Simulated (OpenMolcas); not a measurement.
Cm³⁺: multiconfigurational calculation

- system: Cm³⁺.
- method: state-averaged SS-CASPT2, IPEA shift 0.25, imaginary shift 0.1 hartree, closed shells 6s 6p correlated, active space 7 electrons in the shell 5f, basis ANO-RCC-VTZP, DKH2 scalar Hamiltonian, spin-orbit coupling by RASSI with atomic mean-field integrals (OpenMolcas)

**Key numbers**

| quantity | value |
| --- | --- |
| outcome | converged; degenerate states are split by up to 275 cm⁻¹ |
| lowest level | 5f⁷ ⁸S°₇/₂ |
| first excited level | 5f⁷ J = 7/2 (odd, mixed, level 2), 21,133 cm⁻¹ |
| energy of the lowest spin-free term | −31190.44148 hartree |
| energy of the lowest spin-orbit level | −31190.46598 hartree |
| CASPT2 correlation energy | −0.5485 hartree |
| largest spread among components of a term | 274.7 cm⁻¹ |
| lowest reference weight | 0.882 |
| hardware | 1 CPU thread, shared host |
| wall time | 3.4 min |

**Notes**

The components of ⁴N°, which symmetry makes degenerate, are split by 275 cm⁻¹ in CASPT2, and those of 20 more by over 50 cm⁻¹. This is an artefact; the levels of such states rest on averages and are uncertain by about as much. The run is of multi-state type; this report uses its single-state energies. To bear in mind: only configurations of the active space are included.

**The input**
```
&GATEWAY
Coord
1

Cm 0.0 0.0 0.0
Basis=ANO-RCC-VTZP
Group=XYZ
NoMove
AngMom=0.0 0.0 0.0
AMFI
&SEWARD
&RASSCF
FileOrb=start.orb
Symmetry=2
Spin=8
nActEl=7 0 0
Inactive=21 22
Ras2=0 7
CIRoot=1 1 1
SDav=1
CIMx=300
Iter=120 100
PrWF=0.3
OrbListing=Nothing
MaxOrb=0
Atom
>>> COPY $Project.JobIph JOB001
&RASSCF
FileOrb=start.orb
Symmetry=2
Spin=6
nActEl=7 0 0
Inactive=21 22
Ras2=0 7
CIRoot=48 48 1
SDav=48
CIMx=300
Iter=120 100
PrWF=0.3
OrbListing=Nothing
MaxOrb=0
Atom
>>> COPY $Project.JobIph JOB002
&RASSCF
FileOrb=start.orb
Symmetry=2
Spin=4
nActEl=7 0 0
Inactive=21 22
Ras2=0 7
CIRoot=272 272 1
SDav=392
CIMx=300
Iter=120 100
PrWF=0.3
OrbListing=Nothing
MaxOrb=0
Atom
CIOnly
>>> COPY $Project.JobIph JOB003
&RASSCF
FileOrb=start.orb
Symmetry=2
Spin=2
nActEl=7 0 0
Inactive=21 22
Ras2=0 7
CIRoot=272 272 1
SDav=784
CIMx=300
Iter=120 100
PrWF=0.3
OrbListing=Nothing
MaxOrb=0
Atom
CIOnly
>>> COPY $Project.JobIph JOB004
&RASSI
NrOfJobIphs=4 1 48 137 113
1
1 2 3 4 5 6 7 8 9 10 11 12 13 14 15 16 17 18 19 20 21 22 23 24 25 26 27
28 29 30 31 32 33 34 35 36 37 38 39 40 41 42 43 44 45 46 47 48
1 2 3 4 5 6 7 8 9 10 11 12 13 14 15 16 17 18 19 20 21 22 23 24 25 26 27
28 29 30 31 32 33 34 35 36 37 38 39 40 41 42 43 44 45 46 47 48 49 50 51
52 53 54 55 56 57 58 59 60 61 62 63 64 65 66 67 68 69 70 71 72 73 74 75
76 77 78 79 80 81 82 83 84 85 86 87 88 89 90 91 92 93 94 95 96 97 98 99
100 101 102 103 104 105 106 107 108 109 110 111 112 113 114 115 116 117
118 119 120 121 122 123 124 125 126 127 128 129 130 131 132 133 134 135
136 137
1 2 3 4 5 6 7 8 9 10 11 12 13 14 15 16 17 18 19 20 21 22 23 24 25 26 27
28 29 30 31 32 33 34 35 36 37 38 39 40 41 42 43 44 45 46 47 48 49 50 51
52 53 54 55 56 57 58 59 60 61 62 63 64 65 66 67 68 69 70 71 72 73 74 75
76 77 78 79 80 81 82 83 84 85 86 87 88 89 90 91 92 93 94 95 96 97 98 99
100 101 102 103 104 105 106 107 108 109 110 111 112 113
IphNames
JOB001
JOB002
JOB003
JOB004
EJob
SpinOrbit
DIPRint=1.0
SOCoupling=1000.0
Subsets=2
Property=9
'ANGMOM' 1 'ANGMOM' 2 'ANGMOM' 3 'MLTPL  1' 1 'MLTPL  1' 2 'MLTPL  1' 3
'AMFI' 1 'AMFI' 2 'AMFI' 3
SOProperty=3
'ANGMOM' 1 'ANGMOM' 2 'ANGMOM' 3
>>> COPY JOB001 $Project.JobIph
&CASPT2
Multistate=1 1
Frozen=20 19
IPEA=0.25
Imaginary=0.1
MaxIter=60
WThr=0.0 0.3 0.05
PrWF=0.5
NoMix
>>> COPY JOB002 $Project.JobIph
&CASPT2
Multistate=48 1 2 3 4 5 6 7 8 9 10 11 12 13 14 15 16 17 18 19 20 21 22
23 24 25 26 27 28 29 30 31 32 33 34 35 36 37 38 39 40 41 42 43 44 45 46
47 48
Frozen=20 19
IPEA=0.25
Imaginary=0.1
MaxIter=60
WThr=0.0 0.3 0.05
PrWF=0.5
NoMix
>>> COPY JOB003 $Project.JobIph
&CASPT2
Multistate=137 1 2 3 4 5 6 7 8 9 10 11 12 13 14 15 16 17 18 19 20 21 22
23 24 25 26 27 28 29 30 31 32 33 34 35 36 37 38 39 40 41 42 43 44 45 46
47 48 49 50 51 52 53 54 55 56 57 58 59 60 61 62 63 64 65 66 67 68 69 70
71 72 73 74 75 76 77 78 79 80 81 82 83 84 85 86 87 88 89 90 91 92 93 94
95 96 97 98 99 100 101 102 103 104 105 106 107 108 109 110 111 112 113
114 115 116 117 118 119 120 121 122 123 124 125 126 127 128 129 130 131
132 133 134 135 136 137
NoMult
Frozen=20 19
IPEA=0.25
Imaginary=0.1
MaxIter=60
WThr=0.0 0.3 0.05
PrWF=0.5
NoMix
>>> COPY JOB004 $Project.JobIph
&CASPT2
Multistate=113 1 2 3 4 5 6 7 8 9 10 11 12 13 14 15 16 17 18 19 20 21 22
23 24 25 26 27 28 29 30 31 32 33 34 35 36 37 38 39 40 41 42 43 44 45 46
47 48 49 50 51 52 53 54 55 56 57 58 59 60 61 62 63 64 65 66 67 68 69 70
71 72 73 74 75 76 77 78 79 80 81 82 83 84 85 86 87 88 89 90 91 92 93 94
95 96 97 98 99 100 101 102 103 104 105 106 107 108 109 110 111 112 113
NoMult
Frozen=20 19
IPEA=0.25
Imaginary=0.1
MaxIter=60
WThr=0.0 0.3 0.05
PrWF=0.5
NoMix
```

The file start.orb holds starting orbitals from an earlier step. A driver script formed the levels outside the program, from RASSI's spin-orbit matrix and the CASPT2 energies (for multi-state variants, the effective Hamiltonian), averaged over the components of each term or state. The log and the time are those of the CASPT2 step.

**The program's output (extracts)**
```
--- CASPT2 ---
Orbital specifications:
      -----------------------

      Symmetry species                           1   2
                                                ag  au
      Frozen orbitals                           20  19
      Inactive orbitals                          1   3
      Active orbitals                            0   7
      Secondary orbitals                        36  34
      Deleted orbitals                           0   0
      Number of basis functions                 57  63
Type of calculation                        SS-CASPT2
      Fock operator                              state-specific
      IPEA shift                                 0.25
      Real shift                                 0.00
      Imaginary shift                            0.10
      The input orbitals will be transformed to quasi-canonical
Reference energy:      -31189.8929524834
      E2 (Non-variational):      -0.5481839856
      Shift correction:          -0.0003478380
      E2 (Variational):          -0.5485318236
      Total energy:          -31190.4414843069
      Residual norm:              0.0000003679
      Reference weight:           0.89536
      Contributions to the CASPT2 correlation energy
      Active & Virtual Only:         -0.1328904105
      One Inactive Excited:          -0.2721117063
      Two Inactive Excited:          -0.1431818689
::    CASPT2 Root  1     Total energy: -31190.44148431
--- CASPT2 ---
Orbital specifications:
      -----------------------

      Symmetry species                           1   2
                                                ag  au
      Frozen orbitals                           20  19
      Inactive orbitals                          1   3
      Active orbitals                            0   7
      Secondary orbitals                        36  34
      Deleted orbitals                           0   0
      Number of basis functions                 57  63
Type of calculation                        MS-CASPT2
      Fock operator                              state-specific
      IPEA shift                                 0.25
      Real shift                                 0.00
      Imaginary shift                            0.10
      The input orbitals will be transformed to quasi-canonical
Reference energy:      -31189.7519556878
      E2 (Non-variational):      -0.5726190135
      Shift correction:          -0.0004202477
      E2 (Variational):          -0.5730392612
      Total energy:          -31190.3249949490
      Residual norm:              0.0000001583
      Reference weight:           0.88725
      Contributions to the CASPT2 correlation energy
      Active & Virtual Only:         -0.1533916635
      One Inactive Excited:          -0.2735341102
      Two Inactive Excited:          -0.1456932398
Reference energy:      -31189.7519556878
      E2 (Non-variational):      -0.5731132935
      Shift correction:          -0.0004242756
      E2 (Variational):          -0.5735375691
      Total energy:          -31190.3254932569
      Residual norm:              0.0000001590
      Reference weight:           0.88687
      Contributions to the CASPT2 correlation energy
      Active & Virtual Only:         -0.1534613089
      One Inactive Excited:          -0.2739696836
      Two Inactive Excited:          -0.1456823010
::    CASPT2 Root  1     Total energy: -31190.32499495
::    CASPT2 Root  2     Total energy: -31190.32549326
::    CASPT2 Root  3     Total energy: -31190.32511645
::    CASPT2 Root  4     Total energy: -31190.30731101
::    CASPT2 Root  5     Total energy: -31190.30745066
::    CASPT2 Root  6     Total energy: -31190.30745121
::    CASPT2 Root  7     Total energy: -31190.30761588
::    CASPT2 Root  8     Total energy: -31190.30744356
::    CASPT2 Root  9     Total energy: -31190.30764250
::    CASPT2 Root 10     Total energy: -31190.30735406
::    CASPT2 Root 11     Total energy: -31190.30738045
::    CASPT2 Root 12     Total energy: -31190.30749418
::    CASPT2 Root 13     Total energy: -31190.30755890
::    CASPT2 Root 14     Total energy: -31190.30755406
::    CASPT2 Root 15     Total energy: -31190.30751881
::    CASPT2 Root 16     Total energy: -31190.30743340
::    CASPT2 Root 17     Total energy: -31190.30131124
::    CASPT2 Root 18     Total energy: -31190.30145943
::    CASPT2 Root 19     Total energy: -31190.30147444
::    CASPT2 Root 20     Total energy: -31190.30130375
::    CASPT2 Root 21     Total energy: -31190.30139523
::    CASPT2 Root 22     Total energy: -31190.25782956
::    CASPT2 Root 23     Total energy: -31190.25767912
::    CASPT2 Root 24     Total energy: -31190.25743905
::    CASPT2 Root 25     Total energy: -31190.25735083
::    CASPT2 Root 26     Total energy: -31190.25754877
::    CASPT2 Root 27     Total energy: -31190.25770628
::    CASPT2 Root 28     Total energy: -31190.25753815
::    CASPT2 Root 29     Total energy: -31190.25730186
::    CASPT2 Root 30     Total energy: -31190.25753949
--- CASPT2 ---
Orbital specifications:
      -----------------------

      Symmetry species                           1   2
                                                ag  au
      Frozen orbitals                           20  19
      Inactive orbitals                          1   3
      Active orbitals                            0   7
      Secondary orbitals                        36  34
      Deleted orbitals                           0   0
      Number of basis functions                 57  63
Type of calculation                        SS-CASPT2
      Fock operator                              state-specific
      IPEA shift                                 0.25
      Real shift                                 0.00
      Imaginary shift                            0.10
      The input orbitals will be transformed to quasi-canonical
Reference energy:      -31189.6644616908
      E2 (Non-variational):      -0.5556575482
      Shift correction:          -0.0003384095
      E2 (Variational):          -0.5559959577
      Total energy:          -31190.2204576485
      Residual norm:              0.0000001553
      Reference weight:           0.89448
      Contributions to the CASPT2 correlation energy
      Active & Virtual Only:         -0.1398916123
      One Inactive Excited:          -0.2731305514
      Two Inactive Excited:          -0.1426353845
Reference energy:      -31189.6644616908
      E2 (Non-variational):      -0.5561751443
      Shift correction:          -0.0003452108
      E2 (Variational):          -0.5565203551
      Total energy:          -31190.2209820458
      Residual norm:              0.0000001643
      Reference weight:           0.89398
      Contributions to the CASPT2 correlation energy
      Active & Virtual Only:         -0.1401867971
      One Inactive Excited:          -0.2733464862
      Two Inactive Excited:          -0.1426418610
::    CASPT2 Root  1     Total energy: -31190.22045765
::    CASPT2 Root  2     Total energy: -31190.22098205
::    CASPT2 Root  3     Total energy: -31190.22055494
::    CASPT2 Root  4     Total energy: -31190.22066157
::    CASPT2 Root  5     Total energy: -31190.22016342
::    CASPT2 Root  6     Total energy: -31190.22017244
::    CASPT2 Root  7     Total energy: -31190.22046941
::    CASPT2 Root  8     Total energy: -31190.22007915
::    CASPT2 Root  9     Total energy: -31190.22023594
::    CASPT2 Root 10     Total energy: -31190.22042570
::    CASPT2 Root 11     Total energy: -31190.22026120
::    CASPT2 Root 12     Total energy: -31190.22008574
::    CASPT2 Root 13     Total energy: -31190.22133068
::    CASPT2 Root 14     Total energy: -31190.22015085
::    CASPT2 Root 15     Total energy: -31190.22034291
::    CASPT2 Root 16     Total energy: -31190.22027290
::    CASPT2 Root 17     Total energy: -31190.22025158
::    CASPT2 Root 18     Total energy: -31190.22008260
::    CASPT2 Root 19     Total energy: -31190.22029543
::    CASPT2 Root 20     Total energy: -31190.22037822
::    CASPT2 Root 21     Total energy: -31190.22061300
::    CASPT2 Root 22     Total energy: -31190.24474541
::    CASPT2 Root 23     Total energy: -31190.24472442
::    CASPT2 Root 24     Total energy: -31190.24475732
::    CASPT2 Root 25     Total energy: -31190.24460008
::    CASPT2 Root 26     Total energy: -31190.24456445
::    CASPT2 Root 27     Total energy: -31190.22990087
::    CASPT2 Root 28     Total energy: -31190.23008382
::    CASPT2 Root 29     Total energy: -31190.23023281
::    CASPT2 Root 30     Total energy: -31190.22979598
--- CASPT2 ---
Orbital specifications:
      -----------------------

      Symmetry species                           1   2
                                                ag  au
      Frozen orbitals                           20  19
      Inactive orbitals                          1   3
      Active orbitals                            0   7
      Secondary orbitals                        36  34
      Deleted orbitals                           0   0
      Number of basis functions                 57  63
Type of calculation                        SS-CASPT2
      Fock operator                              state-specific
      IPEA shift                                 0.25
      Real shift                                 0.00
      Imaginary shift                            0.10
      The input orbitals will be transformed to quasi-canonical
Reference energy:      -31189.6259717747
      E2 (Non-variational):      -0.5494796173
      Shift correction:          -0.0003168736
      E2 (Variational):          -0.5497964908
      Total energy:          -31190.1757682655
      Residual norm:              0.0000001541
      Reference weight:           0.89667
      Contributions to the CASPT2 correlation energy
      Active & Virtual Only:         -0.1360234370
      One Inactive Excited:          -0.2712659523
      Two Inactive Excited:          -0.1421902280
Reference energy:      -31189.6259717747
      E2 (Non-variational):      -0.5492670593
      Shift correction:          -0.0003143471
      E2 (Variational):          -0.5495814064
      Total energy:          -31190.1755531811
      Residual norm:              0.0000001526
      Reference weight:           0.89685
      Contributions to the CASPT2 correlation energy
      Active & Virtual Only:         -0.1358715437
      One Inactive Excited:          -0.2712147185
      Two Inactive Excited:          -0.1421807970
::    CASPT2 Root  1     Total energy: -31190.17576827
::    CASPT2 Root  2     Total energy: -31190.17555318
::    CASPT2 Root  3     Total energy: -31190.17577997
::    CASPT2 Root  4     Total energy: -31190.17604170
::    CASPT2 Root  5     Total energy: -31190.17571202
::    CASPT2 Root  6     Total energy: -31190.17562779
::    CASPT2 Root  7     Total energy: -31190.17557442
::    CASPT2 Root  8     Total energy: -31190.17581570
::    CASPT2 Root  9     Total energy: -31190.17562254
::    CASPT2 Root 10     Total energy: -31190.17575824
::    CASPT2 Root 11     Total energy: -31190.17559982
::    CASPT2 Root 12     Total energy: -31190.17587926
::    CASPT2 Root 13     Total energy: -31190.17552397
::    CASPT2 Root 14     Total energy: -31190.17578160
::    CASPT2 Root 15     Total energy: -31190.17559466
::    CASPT2 Root 16     Total energy: -31190.17565779
::    CASPT2 Root 17     Total energy: -31190.17584662
::    CASPT2 Root 18     Total energy: -31190.17584115
::    CASPT2 Root 19     Total energy: -31190.17561067
::    CASPT2 Root 20     Total energy: -31190.17558612
::    CASPT2 Root 21     Total energy: -31190.17565819
::    CASPT2 Root 22     Total energy: -31190.17628332
::    CASPT2 Root 23     Total energy: -31190.17587850
::    CASPT2 Root 24     Total energy: -31190.17570383
::    CASPT2 Root 25     Total energy: -31190.17570401
::    CASPT2 Root 26     Total energy: -31190.19588490
::    CASPT2 Root 27     Total energy: -31190.19587141
::    CASPT2 Root 28     Total energy: -31190.19597783
::    CASPT2 Root 29     Total energy: -31190.19617146
::    CASPT2 Root 30     Total energy: -31190.19611815
```

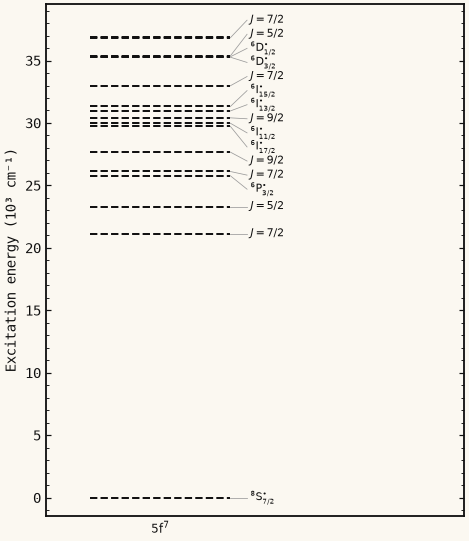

*Level diagram of Cm³⁺.*

The lowest level is 5f⁷ ⁸S°₇/₂. The first excited level, 5f⁷ J = 7/2 (odd, mixed, level 2), lies at 21,100 cm⁻¹. All levels drawn have odd parity, so no electric dipole line joins them. The leading LS term holds 59 % of a level on average, 80 % of the ground level. The ground level has g = 1.938. Spin-orbit coupling puts the ground level 5,380 cm⁻¹ below the lowest spin-free term.

```csv
Configuration,Level,E (cm⁻¹),Landé g
5f⁷,⁸S°₇/₂,0,1.938
5f⁷,"J = 7/2 (odd, mixed)","21,130",1.495
5f⁷,"J = 5/2 (odd, mixed)","23,310",1.712
5f⁷,⁶P°₃/₂,"25,780",2.223
5f⁷,"J = 7/2 (odd, mixed)","26,120",0.690
5f⁷,"J = 9/2 (odd, mixed)","27,670",1.042
5f⁷,⁶I°₁₇/₂,"29,730",1.263
5f⁷,⁶I°₁₁/₂,"29,980",1.059
5f⁷,"J = 9/2 (odd, mixed)","30,410",1.314
5f⁷,⁶I°₁₃/₂,"30,960",1.159
5f⁷,⁶I°₁₅/₂,"31,320",1.224
5f⁷,"J = 7/2 (odd, mixed)","32,980",1.472
5f⁷,⁶D°₃/₂,"35,270",1.830
5f⁷,⁶D°₁/₂,"35,300",3.155
5f⁷,"J = 5/2 (odd, mixed)","35,370",1.633
5f⁷,"J = 7/2 (odd, mixed)","36,820",1.144
5f⁷,"J = 5/2 (odd, mixed)","36,910",1.002
```
